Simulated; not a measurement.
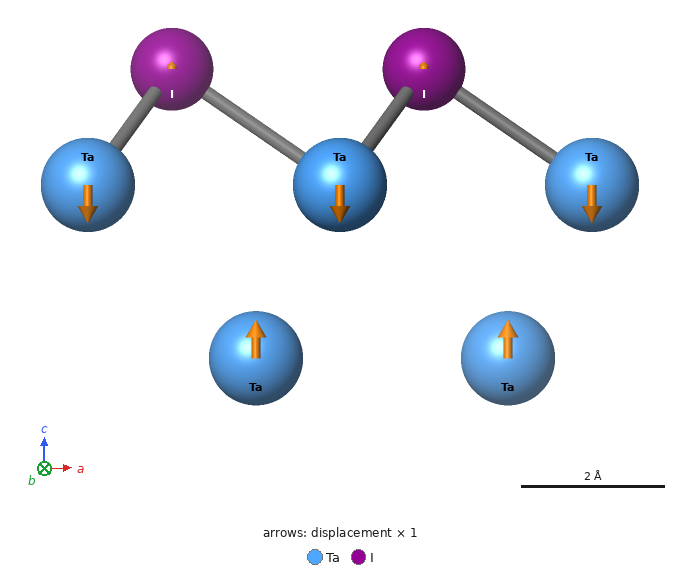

This is a relaxation of crystalline Ta$_{3}$I$_{2}$ (built on the tetradymite_166 type) (coarse preliminary run). The starting structure is drawn; orange arrows show the displacements (the part carried along by the change of the cell is left out), at their true length.

The picture is a ball-and-stick view of the atoms within 4.2 Å of the atom that moves most (axes of the conventional cell (3 times the calculation's cell)), seen along the b axis. Lengths and directions refer to the drawn axes.

Case: anti-tetradymite type (R-3m, No. 166).

Level of theory: DFT PBE, scalar-relativistic, plane waves, PAW. Settings: plane-wave cutoff 420 eV; k-point mesh 6 × 6 × 6; occupations gaussian; smearing width 0.1 eV; no spin polarisation; cell and atoms relaxed; force threshold 0.04 eV/Å; at most 70 steps.

### What happened in the run?

The largest moves relative to the cell, 0.54 Å, are those of Ta atoms. By element the largest moves are Ta 0.54 Å, I 0.11 Å. The volume changes by −17.9 %, with a = b 4.086 → 3.376 Å (−17.4 %), c 28.413 → 34.173 Å (+20.3 %). Near-neighbour distances that change, for instance: Ta–Ta 4.086 → 3.376 Å, I–I 4.086 → 3.376 Å, Ta–Ta 3.390 → 2.679 Å, I–Ta 2.864 → 3.257 Å. New near contacts form: Ta–Ta (3.39 → 2.68 Å). Among the angles between lasting bonds that change: I–Ta–I 91.0° → 62.4°. The space group stays R-3m (No. 166). Over 9 accepted moves (11 points after the start) the energy falls by 6.036 eV per cell of the calculation. Largest force component: 3.1 eV/Å at the start, 0.032 eV/Å at the end. The pressure goes from −11.33 to 0.09 GPa. At 2 points the geometry stayed and the basis and grid were re-selected for the new cell (energy shift of 13.1 meV per cell of the calculation at most each time). The run took 2 min on 1 thread of Arm Neoverse V2 (shared host), peak memory 0.48 GiB.
